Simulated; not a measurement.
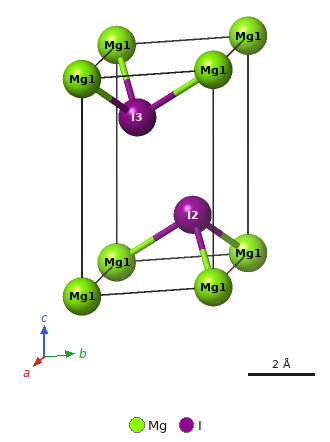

Fig. 1: The input geometry (ball-and-stick view of the cell of the calculation, seen slightly off an axis; atoms are numbered from 1 in the order of the input). Near neighbours in the crystal (not all of them lie inside the picture): Mg has 6 I at 2.92 Å; I has 3 Mg at 2.92 Å.

# MgI2: single-point calculation

The run: single-point calculation of MgI2 (P-3m1, 3 atoms in the cell). Method and program: DFT, PBE, plane waves, PAW.

The structure was built on a prototype by a generator. The run did not end well. The geometry comes from this level: r2scan-rvv10. Figures and captions count atoms from 1; the log counts them from 0 in places.

Input file
```yaml
crystal:
  lattice:
    - [4.1572130815, 0.0, 0.0]
    - [-2.0786065407, 3.6002521375, 0.0]
    - [0.0, 0.0, 6.8733251562]
  atoms:
    - { symbol: Mg, position: [0.0, 0.0, 0.0] }
    - { symbol: I, position: [0.3333333333, 0.6666666667, 0.2426220995] }
    - { symbol: I, position: [0.6666666667, 0.3333333333, 0.7573779005] }
kpoints:
  mp_grid: { grid: [6, 6, 4] }
hamiltonian:
  xc: pbe
scf:
  occupations: { method: fixed }
output:
  optics:
    e_range: [2, 15]
    de: 0.1
    sigma: 0.25
    scissors: -6.5
    scheme: fermi_dirac
    bands: auto
```

Hardware: 4 threads of Arm Neoverse V2, 24 GiB of memory available, shared host.

Launched with:
```bash
dft run input.yaml --threads 4 --pin off --max-ram 3686MiB --backend cpu --events-out ev --progress --plain --runs-dir out
```

Output
```
Engine: dft, aarch64-unknown-linux-gnu
Pseudopotentials: kind: paw
Pseudopotential: Mg, paw, valence charge 10, recommended cutoff 420 eV (normal), Mg.paw
Pseudopotential: I, paw, valence charge 17, recommended cutoff 420 eV (normal), I.paw
Functional definition: PBE
  parameter kappa = 0.804
  parameter beta = 0.06672455060314922
  exchange = pbe_x(kappa = kappa, mu = beta*pi^2/3)
  correlation = pbe_c(beta = beta)
Crystal: 3 atoms, lattice volume = 102.873 Å³
Basis set: ecut = 420 eV, 1973 PW (Γ)
Bands: 27, of which v1, the nominal top of the filled ones, is band 22 counted from 1 (21 counted from 0)
Symmetry: 12 space group operations
Space group: P-3m1 (ITA 164), of the structure as read, at distance tolerance 4.7e-5 Å
k-points: 24 of 144
Non-local potential: Mg, projectors of the file, l = 0: 3, l = 1: 2, l = 2: 1
Non-local potential: I, projectors of the file, l = 0: 2, l = 1: 2, l = 2: 2, l = 3: 2
PAW form: soft (Blöchl's): semilocal exchange-correlation on the pseudo side does not see the compensation charge
PAW one-centre angular grid: Mg, 110 points (default); XC on 64 Gauss nodes
PAW one-centre angular grid: I, 590 points (default); XC on 64 Gauss nodes
Initial density: superposition of atomic densities (neutral atoms: chi_scale 0, normalization atom), corrected by the library's trained network
Initial wavefunctions: pseudopotential atomic-orbital guess
Functional: x = pbe(κ = 0.804, μ = 0.2195149727645171), c = pbe(β = 0.06672455060314922)
SCF iter   1: F=—  HF=-16952.781845 eV  |F-HF|=—  |Δ(HF+E_count)|=         —  Δρ=6.57e-4  dr2=2.53e-4  ethr=1.77e-3  ⟨swp⟩=5.1  Hψ=2483  notcnv=0  defer=65
preconditioner: auto → Resta (q_TF=auto, 2.368 Å⁻¹)  ε∞=3.1  [insulator: Δε(μ)=3.517 eV  Ē_g=10.195 eV  n_scr=22 (ndim 8)  ℏωp=14.6 eV  f_vac=0.094  ε∞_Penn≈3.1]
SCF iter   2: F=—  HF=-16952.781103 eV  |F-HF|=—  |Δ(HF+E_count)|=   7.41e-4  Δρ=4.75e-4  dr2=4.04e-4  ethr=5.74e-7  ⟨swp⟩=3.0  Hψ=1586  notcnv=0  defer=71
SCF iter   3: F=—  HF=-16952.781086 eV  |F-HF|=—  |Δ(HF+E_count)|=   1.71e-5  Δρ=2.43e-4  dr2=7.03e-5  ethr=5.74e-7  ⟨swp⟩=2.6  Hψ=1068  notcnv=0  defer=69
SCF iter   4: F=—  HF=-16952.781139 eV  |F-HF|=—  |Δ(HF+E_count)|=   5.26e-5  Δρ=7.12e-5  dr2=8.50e-6  ethr=1.60e-7  ⟨swp⟩=3.0  Hψ=1304  notcnv=0  defer=69
SCF iter   5: F=—  HF=-16952.781143 eV  |F-HF|=—  |Δ(HF+E_count)|=   4.58e-6  Δρ=3.12e-5  dr2=2.11e-6  ethr=1.93e-8  ⟨swp⟩=3.0  Hψ=1194  notcnv=0  defer=66
SCF iter   6: F=—  HF=-16952.781144 eV  |F-HF|=—  |Δ(HF+E_count)|=   1.64e-7  Δρ=6.30e-6  dr2=7.31e-8  ethr=4.80e-9  ⟨swp⟩=3.0  Hψ=1204  notcnv=0  defer=61
SCF iter   7: F=—  HF=-16952.781144 eV  |F-HF|=—  |Δ(HF+E_count)|=   9.84e-8  Δρ=1.59e-6  dr2=4.57e-9  ethr=1.66e-10  ⟨swp⟩=2.0  Hψ=1106  notcnv=0  defer=61
SCF iter   8: F=—  HF=-16952.781144 eV  |F-HF|=—  |Δ(HF+E_count)|=   5.14e-9  Δρ=3.43e-7  dr2=1.66e-10  ethr=1.04e-11  ⟨swp⟩=2.0  Hψ=1152  notcnv=0  defer=61
SCF iter   9: F=—  HF=-16952.781144 eV  |F-HF|=—  |Δ(HF+E_count)|=  2.51e-10  Δρ=1.90e-7  dr2=7.77e-11  ethr=1.00e-12  ⟨swp⟩=2.9  Hψ=1322  notcnv=0  defer=61
SCF iter  10: F=-16952.781144 eV  HF=-16952.781144 eV  |F-HF|=7.28e-12  |Δ(HF+E_count)|=  2.55e-11  Δρ=4.07e-8  dr2=3.19e-12  ethr=1.00e-12  ⟨swp⟩=10.2  Hψ=3169  notcnv=0
SCF 1 converged in 10 iterations: F = -16952.781144 eV  dr2 = 3.19e-12
  greatest PAW one-centre occupation: 1.000 electrons in one spin orbital (limit 2), on the Mg atom at site 0 (counted from 0), in its partial waves of l = 0
```

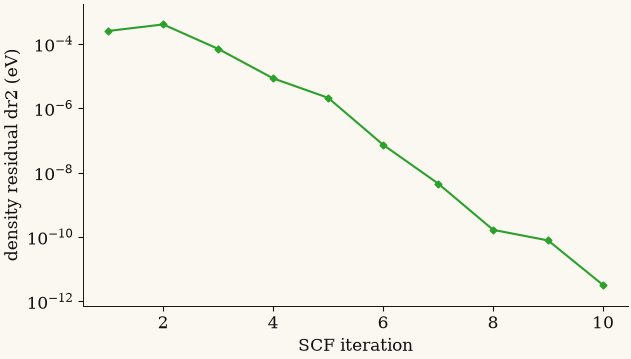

Fig. 2: Convergence of the self-consistent field: density residual dr2 against the SCF iteration. The residual falls almost steadily, with no more than small rises. The field converged; the run failed or was cut off later.

```
NSCF: frozen V_eff on 24 k-points
WARN: output.optics: the band pass at 125 bands failed: optics analysis refused: output.optics.scissors = -6.5 eV cannot be applied: the least direct gap is 3.692664 eV, at k = (0.000000, 0.000000, 0.000000) in fractional coordinates (k-point 0, solve channel 0, both counted from 0), and the shift would move that transition to zero photon energy or below. Give a shift above -3.692664 eV, or none. The run goes on with spectra that are summed over 27 bands without it; where that sum gives spectra that were to be completed, the notice optics_band_completion says what they give
WARN: output.optics: not made: optics analysis refused: output.optics.scissors = -6.5 eV cannot be applied: the least direct gap is 3.692664 eV, at k = (0.000000, 0.000000, 0.000000) in fractional coordinates (k-point 0, solve channel 0, both counted from 0), and the shift would move that transition to zero photon energy or below. Give a shift above -3.692664 eV, or none. The run goes on to what it still can, and will not end as completed
SCF converged after 10 iterations
Free energy (F): -16952.781144 eV
Harris-Foulkes:  -16952.781144 eV  (|F-HF|=7.28e-12)
Internal energy: -16952.781144 eV  (E = F + TS)
E sigma→0 (E₀):  -16952.781144 eV
Fermi energy:    4.883496 eV
--- Per-component energies (eV) ---
  E_band       = -1125.581633
  E_kinetic    = 453.999703
  E_local      = -5830.347392  (includes V_loc(G=0)·N_el)
  E_nonlocal   = -85.637185
  E_hartree    = 2747.494609
  E_xc         = -285.278556
  E_vxc        = -294.841813  (∫ρ·V_xc dr)
  E_paw        = -9926.283807  (= ΣΔE_a)
  E_vpaw       = -863.744225  (= ΣTr[D̂ρ^β])
  E_aug_tail   = -0.000014  (compensation charges beyond the density's cutoff)
  E_ewald      = -4026.728502
  E_smearing   = -0.000000  (= −TS)
  E_closure    = 0.000000  (closes the sum)
  Σ components = -16952.781144   (vs F -16952.781144, Δ=0.00e0)
--- Band table (eV; the first three rows and the last of 24) ---
  k-point 0: bands = ["-70.3592", "-38.7680", "-38.7680", "-38.7677", "-38.7677", "-38.7560", "-38.7560", "-38.7555", "-38.7555", "-38.7503", "-38.7501", "-37.1120", "-37.1119", "-37.1119", "-7.1878", "-6.4802", "1.3505", "4.4215", "4.4215", "4.8016", "4.8016", "4.8835", "8.5762", "9.6579", "11.5935", "11.5935", "12.3829"]
  k-point 1: bands = ["-70.3592", "-38.7680", "-38.7680", "-38.7677", "-38.7677", "-38.7559", "-38.7559", "-38.7556", "-38.7556", "-38.7503", "-38.7501", "-37.1120", "-37.1119", "-37.1119", "-7.1245", "-6.5664", "1.6700", "4.2215", "4.4622", "4.4622", "4.7590", "4.7590", "9.0872", "9.7076", "11.4947", "11.4947", "12.5783"]
  k-point 2: bands = ["-70.3592", "-38.7680", "-38.7680", "-38.7677", "-38.7677", "-38.7558", "-38.7558", "-38.7556", "-38.7556", "-38.7502", "-38.7502", "-37.1120", "-37.1119", "-37.1119", "-7.0340", "-6.6796", "2.1863", "3.4413", "4.5208", "4.5208", "4.6986", "4.6986", "9.5325", "9.7420", "11.4114", "11.4114", "12.7252"]
  k-point 23: bands = ["-70.3592", "-38.7675", "-38.7673", "-38.7673", "-38.7673", "-38.7560", "-38.7560", "-38.7560", "-38.7558", "-38.7497", "-38.7497", "-37.1128", "-37.1128", "-37.1115", "-6.3079", "-6.3079", "1.7224", "2.1217", "2.1217", "2.6752", "4.3331", "4.3331", "9.6905", "10.6631", "10.6631", "12.2459", "13.2122"]
Error: optics analysis refused: output.optics.scissors = -6.5 eV cannot be applied: the least direct gap is 3.692664 eV, at k = (0.000000, 0.000000, 0.000000) in fractional coordinates (k-point 0, solve channel 0, both counted from 0), and the shift would move that transition to zero photon energy or below. Give a shift above -3.692664 eV, or none
```

What the run reported

```tsv
quantity	value
outcome	ended with an error
space group (tolerance 0.01 Å)	P-3m1 (164)
electrons treated	44
free energy	−16952.7811 eV
Fermi energy	4.883 eV
gap on the k-point mesh	3.53 eV
wall time	5.5 s (CPU time 20 s)
peak memory	0.56 GiB
```

What went wrong

Some settings of this run were drawn to be unusual or wrong. The run ended with an error: “optics analysis refused: output.optics.scissors = -6.5 eV cannot be applied: the least direct gap is 3.692664 eV, at k = (0.000000, 0.000000, 0.000000) in fractional coordinates (k-point 0, solve channel 0, both counted from 0), and the shift would move that transition to zero photon energy or below …” Notes on the run: an analysis step after the SCF failed.
